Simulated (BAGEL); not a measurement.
**Cu2H2 ((CuH)2 ring) at HF/def2-TZVP (density fitting with qzvpp-jkfit)**

What is the vertical ionisation energy of Cu2H2 ((CuH)2 ring) at HF/def2-TZVP (density fitting with qzvpp-jkfit)? 

The calculation is run with BAGEL 1.2.2.

9 further runs of the same task are left out: 5 that didn't finish, 4 set aside as unsound or not needed.

## (1) The system as given

The species is Cu2H2 (4 atoms), meant as a singlet with charge 0. Geometry: a GFN1-xTB relaxation, a rough one for these elements and not checked as a minimum.

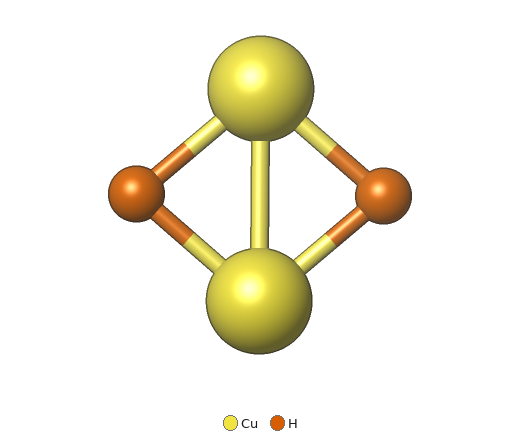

Viewed from a chosen angle; copper yellow, hydrogen orange.

## (2) The energy at HF/def2-TZVP (density fitting with qzvpp-jkfit)

calc.json

```json
{ "bagel": [

{
  "title": "molecule",
  "basis": "def2-tzvp.json",
  "df_basis": "qzvpp-jkfit",
  "angstrom": true,
  "geometry": [
    { "atom": "Cu", "xyz": [      -0.809180,      -0.057930,       0.769590 ] },
    { "atom": "H", "xyz": [       0.458000,       1.078540,       0.566770 ] },
    { "atom": "Cu", "xyz": [       0.808310,       0.058660,      -0.770690 ] },
    { "atom": "H", "xyz": [      -0.457130,      -1.079270,      -0.565670 ] }
  ]
},

{ "title": "hf" },

{ "title": "print", "file": "orbitals.molden", "orbitals": true }

]}
```

The basis set def2-TZVP is read from a file made from the Basis Set Exchange's data (not shown).

The run is started by

```sh
$ BAGEL_NUM_THREADS=1 BAGEL calc.json > calc.out
```

Output:

```text
* using 1 threads per process

  ===============================================================
  ===============================================================

  *** Geometry ***

  { "atom" : "Cu", "xyz" : [     -1.529129,     -0.109472,      1.454314 ] },
  { "atom" : "H", "xyz" : [      0.865495,      2.038145,      1.071040 ] },
  { "atom" : "Cu", "xyz" : [      1.527485,      0.110851,     -1.456393 ] },
  { "atom" : "H", "xyz" : [     -0.863851,     -2.039525,     -1.068961 ] },

  Number of auxiliary basis functions:      564

  Since a DF basis is specified, we compute 2- and 3-index integrals:
    o Being stored without compression. Storage requirement is 0.047 GB

  Number of basis functions:      102
  Number of electrons      :       60

    * METHOD: MOLECULE                             0.96

  *** RHF ***

  === Nuclear Repulsion ===
   234.9563362704

      * DIIS with orbital gradients will be used.

  === RHF iteration (def2-tzvp.json) ===
      0      -3277.88991902          0.05418062           0.29
      1      -3270.21408080          0.16785217           0.27
      2      -3278.96199513          0.00521156           0.27
      3      -3278.97888943          0.00113889           0.29
      4      -3278.98001498          0.00036726           0.29
      5      -3278.98022755          0.00013318           0.25
      6      -3278.98027145          0.00008637           0.23
      7      -3278.98027852          0.00004571           0.31
      8      -3278.98028405          0.00001106           0.32
      9      -3278.98028448          0.00000372           0.25
     10      -3278.98028450          0.00000364           0.26
     11      -3278.98028451          0.00000051           0.26
     12      -3278.98028451          0.00000018           0.26
     13      -3278.98028451          0.00000016           0.27
     14      -3278.98028451          0.00000005           0.27
     15      -3278.98028451          0.00000002           0.27
     16      -3278.98028451          0.00000001           0.28
    * SCF iteration converged.

    * Permanent dipole moment:
           (    0.001237,    -0.001064,     0.001857) a.u.

    * METHOD: HF                                   5.27

    * METHOD: PRINT                                0.03

  ===============================================================
```

It took 6.9 s on 1 thread of Intel Xeon at 2.50GHz (Skylake/Cascade Lake), shared host.

## (3) The doublet cation, same level

input.json

```json
{ "bagel": [

{
  "title": "molecule",
  "basis": "def2-tzvp.json",
  "df_basis": "qzvpp-jkfit",
  "angstrom": true,
  "geometry": [
    { "atom": "Cu", "xyz": [      -0.809180,      -0.057930,       0.769590 ] },
    { "atom": "H", "xyz": [       0.458000,       1.078540,       0.566770 ] },
    { "atom": "Cu", "xyz": [       0.808310,       0.058660,      -0.770690 ] },
    { "atom": "H", "xyz": [      -0.457130,      -1.079270,      -0.565670 ] }
  ]
},

{ "title": "uhf", "charge": 1, "nopen": 1 },

{ "title": "print", "file": "orbitals.molden", "orbitals": true }

]}
```

The basis set def2-TZVP is read from a file made from the Basis Set Exchange's data (not shown).

The run is started by

```sh
$ BAGEL_NUM_THREADS=1 BAGEL input.json > input.out
```

Output:

```text
* using 1 threads per process

  ===============================================================
  ===============================================================

  *** Geometry ***

  { "atom" : "Cu", "xyz" : [     -1.529129,     -0.109472,      1.454314 ] },
  { "atom" : "H", "xyz" : [      0.865495,      2.038145,      1.071040 ] },
  { "atom" : "Cu", "xyz" : [      1.527485,      0.110851,     -1.456393 ] },
  { "atom" : "H", "xyz" : [     -0.863851,     -2.039525,     -1.068961 ] },

  Number of auxiliary basis functions:      564

  Since a DF basis is specified, we compute 2- and 3-index integrals:
    o Being stored without compression. Storage requirement is 0.047 GB

  Number of basis functions:      102
  Number of electrons      :       60

    * METHOD: MOLECULE                             1.12

  *** Open-shell HF ***

  === Nuclear Repulsion ===
   234.9563362704

      * DIIS with orbital gradients will be used.

  === UHF iteration (def2-tzvp.json) ===
      0      -3277.69416288          0.10574857           0.50
      1      -3275.07784064          0.23038538           0.51
      2      -3274.04321292          0.21554065           0.52
      3      -3278.68866354          0.01882405           0.54
      4      -3278.72244205          0.00226884           0.49
      5      -3278.72416278          0.00062979           0.60
      6      -3278.72444922          0.00026585           0.54
      7      -3278.72454027          0.00009589           0.51
      8      -3278.72455021          0.00006851           0.54
      9      -3278.72455140          0.00005096           0.61
     10      -3278.72455242          0.00000980           0.59
     11      -3278.72455260          0.00000221           0.55
     12      -3278.72455265          0.00000123           0.54
     13      -3278.72455267          0.00000091           0.57
     14      -3278.72455268          0.00000061           0.58
     15      -3278.72455268          0.00000055           0.45
     16      -3278.72455268          0.00000040           0.45
     17      -3278.72455268          0.00000031           0.46
     18      -3278.72455268          0.00000027           0.57
     19      -3278.72455268          0.00000023           0.55
     20      -3278.72455268          0.00000015           0.54
     21      -3278.72455268          0.00000008           0.48
     22      -3278.72455268          0.00000007           0.47
     23      -3278.72455268          0.00000005           0.40
     24      -3278.72455268          0.00000002           0.40
     25      -3278.72455268          0.00000002           0.50
     26      -3278.72455268          0.00000001           0.52
    * SCF iteration converged.

    * S^2 (UHF) is 0.7983

    * Permanent dipole moment:
           (    0.000954,    -0.000941,     0.000297) a.u.

    * METHOD: UHF                                 14.80

    * METHOD: PRINT                                0.03

  ===============================================================
```

Wall time 17 s (1 thread of Intel Xeon at 2.50GHz (Skylake/Cascade Lake), shared host).

## (4) Outcome

Level: HF/def2-TZVP (density fitting with qzvpp-jkfit).

| quantity | value |
| --- | --- |
| singlet Cu2H2: total energy | -3278.98028 Eh |
| singlet Cu2H2: dipole moment | 0.01 D |
| singlet Cu2H2: HOMO energy | -7.93 eV |
| singlet Cu2H2: LUMO energy | 0.72 eV |
| singlet Cu2H2: HOMO–LUMO gap | 8.64 eV |
| doublet cation: total energy | -3278.72455 Eh |
| doublet cation: ⟨S²⟩ | 0.798 |
| vertical ionisation energy (to the doublet cation) | 6.959 eV |

What this shows: Removing an electron at fixed nuclei costs 6.96 eV (671 kJ/mol). The negative HOMO energy of the first species, 7.93 eV, lies 0.97 eV above that difference.
